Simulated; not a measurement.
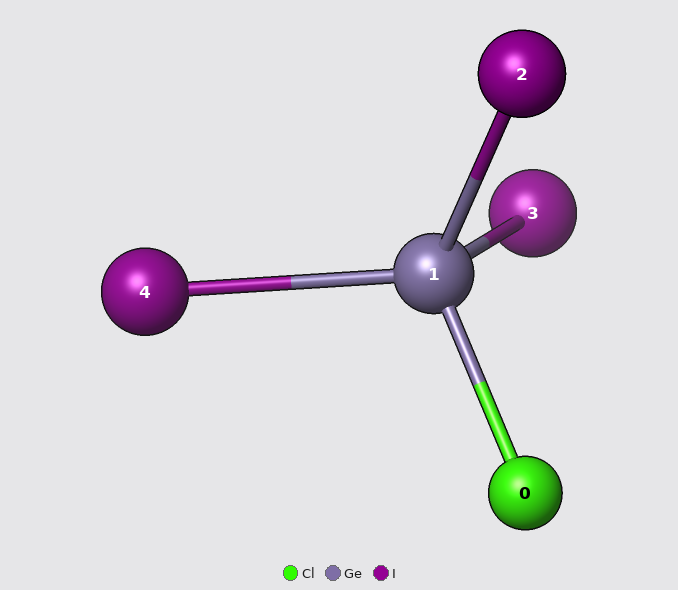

The picture shows the input geometry. Atoms are numbered from 0, in the order of the input.

The calculation was set up as follows.

```yaml
crystal:
  periodic: [false, false, false]
  atoms:
    - {symbol: Cl, position_ang: [-0.836131, -0.113178, 2.001366]}
    - {symbol: Ge, position_ang: [-0.006816, -0.016590, 0.031712]}
    - {symbol: I, position_ang: [1.974864, -1.529238, -0.061294]}
    - {symbol: I, position_ang: [-1.750511, -0.756554, -1.591828]}
    - {symbol: I, position_ang: [0.668493, 2.341960, -0.421256]}
basis:
  gaussian: {orbitals: def2-SVP}
hamiltonian: {xc: {name: r2SCAN}, dispersion: d3bj}
md: {timestep: 0.5 fs, n_steps: 30, ensemble: nve, temperature: 300, initial_velocities: maxwell_boltzmann, seed: 616}
```

Command:

```sh
dft run in.yaml --threads 4 --pin off --events-out ev --progress --plain --max-ram 11315MiB
```

Result (its end):

```
mean field -93345.46807094 eV, -3430.3826797764 hartree, gradient 9.4e-6 eV, S^2 0.000000; 0 other end points of the search recorded, 0 dependent functions left out
the calculation of the forces begins
reference -93345.46807940 eV, -3430.3826800873 hartree; 62, 62 occupied and 66, 66 virtual orbitals, 1494 factors
md step    27: t =    13.50 fs  T =   244.1 K  F+E_penalty+E_count = -93345.55773952 eV  E_kin = 0.094645 eV  conserved = -93345.46309490 eV  (25 SCF iters)
these checks for a lower state are left out or cut short: starts, cluster_reference, orbital_swaps, neighbouring_geometries, increment
1494 factors; their error is unknown
mean field -93345.46653782 eV, -3430.3826234351 hartree, gradient 8.9e-5 eV, S^2 0.000000; 0 other end points of the search recorded, 0 dependent functions left out
the calculation of the forces begins
reference -93345.46654628 eV, -3430.3826237460 hartree; 62, 62 occupied and 66, 66 virtual orbitals, 1494 factors
md step    28: t =    14.00 fs  T =   240.1 K  F+E_penalty+E_count = -93345.55620333 eV  E_kin = 0.093109 eV  conserved = -93345.46309454 eV  (21 SCF iters)
these checks for a lower state are left out or cut short: starts, cluster_reference, orbital_swaps, neighbouring_geometries, increment
1494 factors; their error is unknown
mean field -93345.46500422 eV, -3430.3825670763 hartree, gradient 8.5e-5 eV, S^2 0.000000; 0 other end points of the search recorded, 0 dependent functions left out
the calculation of the forces begins
reference -93345.46501268 eV, -3430.3825673873 hartree; 62, 62 occupied and 66, 66 virtual orbitals, 1494 factors
md step    29: t =    14.50 fs  T =   236.1 K  F+E_penalty+E_count = -93345.55466670 eV  E_kin = 0.091573 eV  conserved = -93345.46309419 eV  (21 SCF iters)
these checks for a lower state are left out or cut short: starts, cluster_reference, orbital_swaps, neighbouring_geometries, increment
1494 factors; their error is unknown
mean field -93345.46347600 eV, -3430.3825109155 hartree, gradient 8.2e-5 eV, S^2 0.000000; 0 other end points of the search recorded, 0 dependent functions left out
the calculation of the forces begins
reference -93345.46348447 eV, -3430.3825112265 hartree; 62, 62 occupied and 66, 66 virtual orbitals, 1494 factors
1494 factors; their error is unknown
mean field -93345.46347600 eV, -3430.3825109155 hartree, gradient 8.2e-5 eV, S^2 0.000000; 1 other end points of the search recorded, 0 dependent functions left out
the calculation of the forces begins
reference -93345.46348447 eV, -3430.3825112265 hartree; 62, 62 occupied and 66, 66 virtual orbitals, 1494 factors
md step    30: t =    15.00 fs  T =   232.2 K  F+E_penalty+E_count = -93345.55313551 eV  E_kin = 0.090042 eV  conserved = -93345.46309385 eV  (27 SCF iters)
Total energy: -93345.55314397 eV, -3430.3858061525 hartree
Atom 0 at    -0.852353    -0.123203     2.074661 Å, force     0.215052     0.030121    -0.537370 eV/Å
Atom 1 at    -0.001130    -0.022543     0.051357 Å, force    -0.650221     0.084590     0.501848 eV/Å
Atom 2 at     1.958677    -1.504650    -0.072312 Å, force     0.466727    -0.386585     0.025259 eV/Å
Atom 3 at    -1.739450    -0.753747    -1.601953 Å, force    -0.084230    -0.029454     0.009385 eV/Å
Atom 4 at     0.674896     2.320772    -0.431830 Å, force     0.052673     0.301328     0.000878 eV/Å
Dipole moment:     0.119196    -0.000588    -0.184208 e Å
```

Self-consistency was reached.

Time and hardware: the run behind this (5 atoms in its input) took 60 s (wall time) on 4 threads of Intel Xeon Platinum 8488C. The host was shared with other jobs. The program was a development build.
